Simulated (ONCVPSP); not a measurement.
# P: generating and testing an ONCV potential

Do these settings give a usable potential? It is generated, then checked for transferability, scattering, ghosts and hardness.

The numbers are computed with ONCVPSP 4.0.1 (PBE, scalar-relativistic, spin-unpolarised reference atom).

## (1) The atom and the settings

The settings as typed:

* element: phosphorus (P, Z = 15)
* type: optimised norm-conserving Vanderbilt (ONCV)
* frozen core: [Ne]
* valence charge: 5
* reference configuration: 3s2 3p3
* partial waves: 3s: rc 1.50 bohr, ncon 5, nbas 8, qcut 4.4 1/bohr, 3 projectors, debl 1.6 Ha; 3p: rc 1.85 bohr, ncon 4, nbas 7, qcut 5.2 1/bohr, 2 projectors, debl 3.6 Ha; d scattering state at 0.42 Ha: rc 1.45 bohr, ncon 4, nbas 7, qcut 6.9 1/bohr, 2 projectors, debl 0.7 Ha
* local potential: polynomial inside 1.20 bohr (lpopt 5, dvloc0 -1 Ha)
* core correction: Teter function fitted to the true core (icmod 2), fcfact 0.55

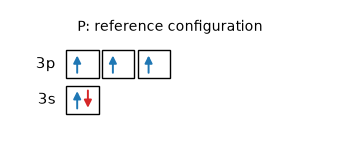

The outer shells as boxes. The arrows follow Hund's rule for the drawing; the calculation itself is spin-unpolarised.

An earlier all-electron run gives the scale for the radii.

All-electron outer shells of the reference configuration (PBE, scalar-relativistic, ld1.x):

```
shell  level (eV)  outermost node (bohr)  outermost maximum (bohr)
   2s     -173.99                   0.14                      0.42
   2p     -124.49                      –                      0.36
   3s      -13.97                   0.65                      1.58
   3p       -5.51                   0.64                      1.83
```

## (2) Generating the potential

Input file P.dat:

```
# ATOM AND REFERENCE CONFIGURATION
# atsym  z   nc   nv     iexc    psfile
  P 15.00    3    2        4      upf
#
#   n    l    f
    1    0    2.00
    2    0    2.00
    2    1    6.00
    3    0    2.00
    3    1    3.00
#
# PSEUDOPOTENTIAL AND OPTIMIZATION
# lmax
    2
#
#   l,   rc,      ep,       ncon, nbas, qcut
    0    1.50    0.00    5    8    4.40
    1    1.85    0.00    4    7    5.20
    2    1.45    0.42    4    7    6.90
#
# LOCAL POTENTIAL
# lloc, lpopt,  rc(5),   dvloc0
    4    5    1.20   -1.00
#
# VANDERBILT-KLEINMAN-BYLANDER PROJECTORs
# l, nproj, debl
    0    3    1.60
    1    2    3.60
    2    2    0.70
#
# MODEL CORE CHARGE
# icmod, fcfact, rcfact
    2    0.55    0.90
#
# LOG DERIVATIVE ANALYSIS
# epsh1, epsh2, depsh
   -2.00    5.00    0.02
#
# OUTPUT GRID
# rlmax, drl
    6.00    0.01
#
# TEST CONFIGURATIONS
# ncnf
    4
# nvcnf
#   n    l    f
    2
    3    0    2.00
    3    1    2.00
#
    2
    3    0    2.00
    3    1    1.00
#
    2
    3    0    2.00
    3    1    0.00
#
    2
    3    0    1.00
    3    1    3.00
#
```

Run with:

```console
$ oncvpsp.x < P.dat > P.out
```

The output, P.out (without the consistency checks and plot data):

```text
ONCVPSP  (Optimized Norm-Conservinng Vanderbilt PSeudopotential)
scalar-relativistic version 4.0.1

#   n    l    f        energy (Ha)
    1    0    2.00    -7.6591891E+01
    2    0    2.00    -6.3940627E+00
    2    1    6.00    -4.5750485E+00
    3    0    2.00    -5.1336413E-01
    3    1    3.00    -2.0237180E-01

Reference configufation results
  iterations    26
  all-electron total energy (Ha)   -3.41902143D+02

Begin loop to  construct optimized pseudo wave functions
and semi-local pseudopoentials for all angular momenta

   Wellstate for l =  0  n =  4
     eigenvalue =   1.0866
     asymptotic potential =   1.5866
     half-point radius =  2.9082

   Wellstate for l =  0  n =  5
     eigenvalue =   2.6866
     asymptotic potential =   3.1866
     half-point radius =  3.2323

Calculating optimized projector #   1

 for l=   0

    Fraction of norm inside rc  0.322490
    Optimizing pswf for qcut=   4.39 a_B^-1,  ecut=   9.63 Ha
    Residual kinetic energy error=  1.24D-03 Ha

    Energy error per electron        Cutoff
         Ha          eV             Ha
         0.01000     0.27211        6.72
         0.00100     0.02721        9.96
         0.00010     0.00272       33.90
         0.00001     0.00027       69.07

Calculating optimized projector #   2

 for l=   0

    Fraction of norm inside rc  0.179695
    Optimizing pswf for qcut=   4.39 a_B^-1,  ecut=   9.63 Ha
    Residual kinetic energy error=  8.06D-03 Ha

    Energy error per electron        Cutoff
         Ha          eV             Ha
         0.01000     0.27211        9.09
         0.00100     0.02721       73.14
         0.00010     0.00272       94.65
         0.00001     0.00027      106.39

Calculating optimized projector #   3

 for l=   0

    Fraction of norm inside rc  0.098822
    Optimizing pswf for qcut=   4.39 a_B^-1,  ecut=   9.63 Ha
    Residual kinetic energy error=  1.16D-02 Ha

    Energy error per electron        Cutoff
         Ha          eV             Ha
         0.01000     0.27211       10.05
         0.00100     0.02721       47.35
         0.00010     0.00272      113.24
         0.00001     0.00027      134.43

   Wellstate for l =  1  n =  5
     eigenvalue =   3.3976
     asymptotic potential =   3.8976
     half-point radius =  3.0985

Calculating optimized projector #   1

 for l=   1

    Fraction of norm inside rc  0.351202
    Optimizing pswf for qcut=   5.20 a_B^-1,  ecut=  13.54 Ha
    Residual kinetic energy error=  1.96D-05 Ha

    Energy error per electron        Cutoff
         Ha          eV             Ha
         0.01000     0.27211        2.96
         0.00100     0.02721        4.48
         0.00010     0.00272       10.92
         0.00001     0.00027       18.60

Calculating optimized projector #   2

 for l=   1

    Fraction of norm inside rc  0.156386
    Optimizing pswf for qcut=   5.20 a_B^-1,  ecut=  13.54 Ha
    Residual kinetic energy error=  3.20D-04 Ha

    Energy error per electron        Cutoff
         Ha          eV             Ha
         0.01000     0.27211        8.04
         0.00100     0.02721       12.37
         0.00010     0.00272       15.32
         0.00001     0.00027       46.55

   Wellstate for l =  2  n =  3
     eigenvalue =   0.4200
     asymptotic potential =   0.9200
     half-point radius =  3.0913

   Wellstate for l =  2  n =  4
     eigenvalue =   1.1200
     asymptotic potential =   1.6200
     half-point radius =  4.0242

Calculating optimized projector #   1

 for l=   2

    Fraction of norm inside rc  0.197671
    Optimizing pswf for qcut=   6.91 a_B^-1,  ecut=  23.87 Ha
    Residual kinetic energy error=  4.87D-04 Ha

    Energy error per electron        Cutoff
         Ha          eV             Ha
         0.01000     0.27211       14.41
         0.00100     0.02721       21.60
         0.00010     0.00272       60.24
         0.00001     0.00027       80.88

Calculating optimized projector #   2

 for l=   2

    Fraction of norm inside rc  0.179430
    Optimizing pswf for qcut=   6.91 a_B^-1,  ecut=  23.87 Ha
    Residual kinetic energy error=  8.35D-04 Ha

    Energy error per electron        Cutoff
         Ha          eV             Ha
         0.01000     0.27211       16.36
         0.00100     0.02721       23.31
         0.00010     0.00272       39.81
         0.00001     0.00027       77.04

Construct Vanderbilt / Kleinmman-Bylander projectors

B matrix Hermiticity error, ll=   0
   1   2    9.5739E-05
   1   3   -1.7481E-04
   2   3    8.4234E-05

  Orthonormal projector coefficients -5.4383E+01  9.8008E+00  1.4603E+00

B matrix Hermiticity error, ll=   1
   1   2   -1.4198E-04

  Orthonormal projector coefficients  4.5734E+00  5.3545E-01

B matrix Hermiticity error, ll=   2
   1   2    2.0483E-05

  Orthonormal projector coefficients -9.4208E+00 -1.2174E+00

Model core correction analysis
  based on d2Exc/dn_idn_j

d2excae - all-electron derivatives

   -3.600912D-02   -2.855045D-02
   -2.855124D-02   -2.687748D-02

d2excps - pseudofunction derivatives with no core correction

   -3.832851D-02   -2.993113D-02
   -2.993323D-02   -2.758863D-02

rms 2nd derivative error    1.557358E-03

amplitude prefactor, scale prefactor
   18.2860    1.0907

d2excps - pseudofunction derivatives with core correction

   -3.742589D-02   -2.950183D-02
   -2.950316D-02   -2.743307D-02

rms 2nd derivative error    1.015774E-03

Pseudoatom total energy   -6.437137

Diagnostic tests using Vanderbilt-Kleinman-Bylander pseudopotentials
  1 or more projectors used as specified by nproj input data

   l    rcore       rmatch      e in        delta e   norm test  slope test

   0   1.5082044   1.5539967  -0.5133641  -0.0000030   1.0000318   0.9998874
   0   1.5082044   1.5539967   1.0866359   0.0000051   1.0001580   1.0001580
   0   1.5082044   1.5539967   2.6866359   0.0000010   1.0002411   1.0002411

   1   1.8594715   1.9159291  -0.2023718  -0.0000005   1.0000159   1.0000494
   1   1.8594715   1.9159291   3.3976282   0.0000594   1.0001443   1.0001443

   2   1.4550312   1.4992091   0.4200000   0.0000132   1.0000628   1.0000628
   2   1.4550312   1.4992091   1.1200000   0.0000151   1.0000938   1.0000938

 Testing for bound ghosts
   n   l    E NL Schr. Eq   E Basis Diag.   E Cutoff

       0                       -5.756224    152.45  WARNING - GHOST(-)
   1   0       -0.513367       -0.503848    152.45

   2   1       -0.202372       -0.192996     63.88

 Testing for highly-localized positive-energy ghosts
       l    <radius>/rc     E Basis Diag.   E Cutoff

       0        0.473538       17.759226    152.45  WARNING - GHOST(+)

       0        0.225539       48.802015    152.45  WARNING - GHOST(+)

Test configuration 0

   n   l     f        eae           eps        diff
   1   0  2.0000  -76.59189075
   2   0  2.0000   -6.39406272
   2   1  6.0000   -4.57504848
   3   0  2.0000   -0.51336413   -0.51336714   -3.01D-06
   3   1  3.0000   -0.20237180   -0.20237233   -5.35D-07

    Total energies and differences
      AE_ref= -3.41902143D+02  AE_tst= -3.41902143D+02  dif=  0.00D+00
      PS_ref= -6.43713714D+00  PS_tst= -6.43713714D+00  dif=  2.66D-15
      PSP excitation error= -2.66D-15

Test configuration 1

   n   l     f        eae           eps        diff
   1   0  2.0000  -76.99054902
   2   0  2.0000   -6.78485345
   2   1  6.0000   -4.96658816
   3   0  2.0000   -0.85579034   -0.85553991    2.50D-04
   3   1  2.0000   -0.52239719   -0.52222949    1.68D-04

    Total energies and differences
      AE_ref= -3.41902143D+02  AE_tst= -3.41544589D+02  dif=  3.58D-01
      PS_ref= -6.43713714D+00  PS_tst= -6.07961713D+00  dif=  3.58D-01
      PSP excitation error=  3.37D-05

Test configuration 2

   n   l     f        eae           eps        diff
   1   0  2.0000  -77.48150135
   2   0  2.0000   -7.25895834
   2   1  6.0000   -5.44219278
   3   0  2.0000   -1.24787342   -1.24672209    1.15D-03
   3   1  1.0000   -0.89209700   -0.89116122    9.36D-04

    Total energies and differences
      AE_ref= -3.41902143D+02  AE_tst= -3.40840950D+02  dif=  1.06D+00
      PS_ref= -6.43713714D+00  PS_tst= -5.37641772D+00  dif=  1.06D+00
      PSP excitation error=  4.74D-04

Test configuration 3

   n   l     f        eae           eps        diff
   1   0  2.0000  -78.05541584
   2   0  2.0000   -7.80532563
   2   1  6.0000   -5.99094681
   3   0  2.0000   -1.67625132   -1.67289946    3.35D-03

    Total energies and differences
      AE_ref= -3.41902143D+02  AE_tst= -3.39748055D+02  dif=  2.15D+00
      PS_ref= -6.43713714D+00  PS_tst= -4.28528349D+00  dif=  2.15D+00
      PSP excitation error=  2.23D-03

Test configuration 4

   n   l     f        eae           eps        diff
   1   0  2.0000  -77.04632613
   2   0  2.0000   -6.83943225
   2   1  6.0000   -5.02065518
   3   0  1.0000   -0.88118621   -0.88080378    3.82D-04
   3   1  3.0000   -0.54429044   -0.54400464    2.86D-04

    Total energies and differences
      AE_ref= -3.41902143D+02  AE_tst= -3.41209421D+02  dif=  6.93D-01
      PS_ref= -6.43713714D+00  PS_tst= -5.74453149D+00  dif=  6.93D-01
      PSP excitation error=  1.16D-04
```

Wall time 3.6 s (1 thread of Intel Xeon Platinum 8488C, shared host).

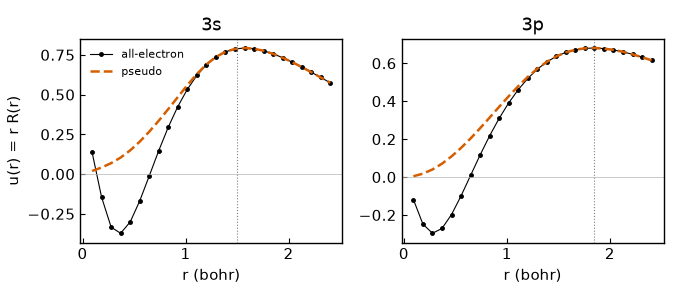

Bound waves of the atom and their pseudo partners (3s, 3p), with the matching radii dotted. The curves join 26 sampled radii.

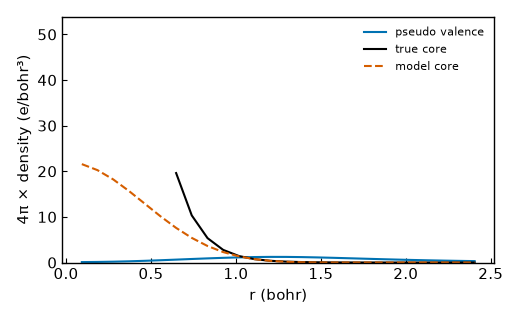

Valence density, true core and model core. The true core is left out near the nucleus, where the program caps it.

## (3) The configuration tests of the same run

Excitation and ionisation energies from 3s2 3p3, with the error of the potential.

| valence configuration | charge | ΔE all-electron (eV) | error AE − PS (meV) |
| --- | --- | --- | --- |
| 3s2 3p2 | +1 | 9.730 | +0.9 |
| 3s2 3p1 | +2 | 28.877 | +13 |
| 3s2 3p0 | +3 | 58.616 | +61 |
| 3s1 3p3 | +1 | 18.850 | +3.2 |

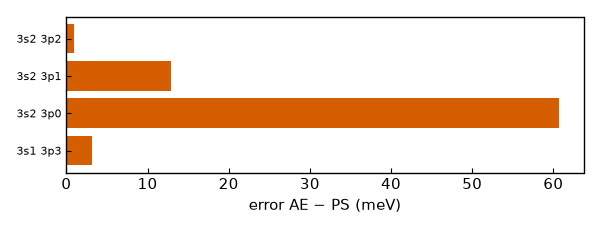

Error of the potential in each test configuration.

## (4) Does it scatter like the atom?

Taken from the files of the generation run. The phase is arctan(r·R′/R) of the radial function R, unwrapped, with energies in Ha. A pole is an energy at which the radial function vanishes at the test radius. The pseudo phase is shifted by a multiple of π to meet the all-electron one at the reference energy. Levels narrower than the energy grid can be missing from the poles. The last column is the largest difference on the grid between −0.5 and +0.5 Ha.

| channel | radius (bohr) | reference (Ha) | poles AE | poles PS | window around the reference with phases within 0.05 rad (Ha) | largest difference near zero (rad) |
| --- | --- | --- | --- | --- | --- | --- |
| s | 1.53 | -0.51 | 2.71 | 2.71 | the whole range | 0.000 |
| p | 1.88 | -0.20 | 1.44 | 1.44 | the whole range | 0.000 |
| d | 1.47 | 0.42 | 3.27 | 3.27 | the whole range | 0.000 |

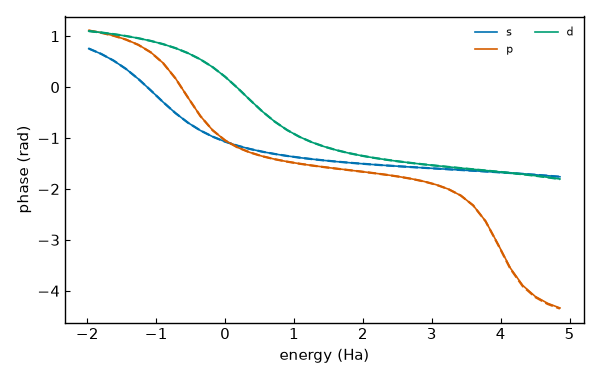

Phases by channel: all-electron solid, pseudo dashed.

## (5) Plane-wave cutoff and ghosts

From the same output: the cutoffs (Ha) at which the residual kinetic energy of the hardest occupied pseudo-wave falls to 1 and 0.1 mHa per electron are 10.0 Ha and 34 Ha.

The program's own ghost test: GHOST(-) flagged for s at -156.6 eV; GHOST(+) flagged for s at 483.3 eV, s at 1328.0 eV.

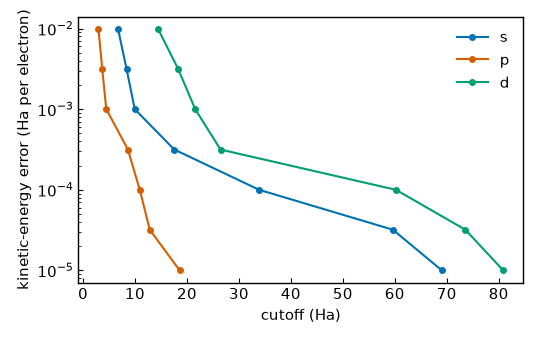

Convergence profile of the first projector's wave in each channel.

## (6) Summary of results

| quantity | value |
| --- | --- |
| cutoffs for 1 and 0.1 mHa per electron, occupied waves | 10.0 Ha and 34 Ha |
| bound ghosts | s at -156.63 eV |
| GHOST(+) flags | s at 483 eV, s at 1328 eV |
| largest test error (AE − PS) | +61 meV, for 3s2 3p0 |
| largest phase difference near zero energy, channels read | 0.000 rad |
| rms error of d²Exc/dn², without and with the model core | 1.56 and 1.02 mHa |

What this shows: It has a bound ghost (s), a state that the atom doesn't have, and that rules the file out. By total energies transferability is fair: the largest error is 61 meV on 58.6 eV, for 3s2 3p0. That test lies far up in energy; among those under 40 eV, nearer to bonding, the largest error is 13 meV. It counts as soft on the atom at that tolerance, with 10.0 Ha needed at the looser tolerance. The tighter tolerance needs 34 Ha, and converged work needs a cutoff nearer that. At the looser tolerance the 3s wave is the slowest; 3p needs 4 Ha. That counts occupied waves only; other projectors can need more. Near zero energy the phases of the channels with partial waves agree within 0.001 rad. The program also flags highly localised states, GHOST(+) (s). These are tests on the free atom; a crystal test is still owed.
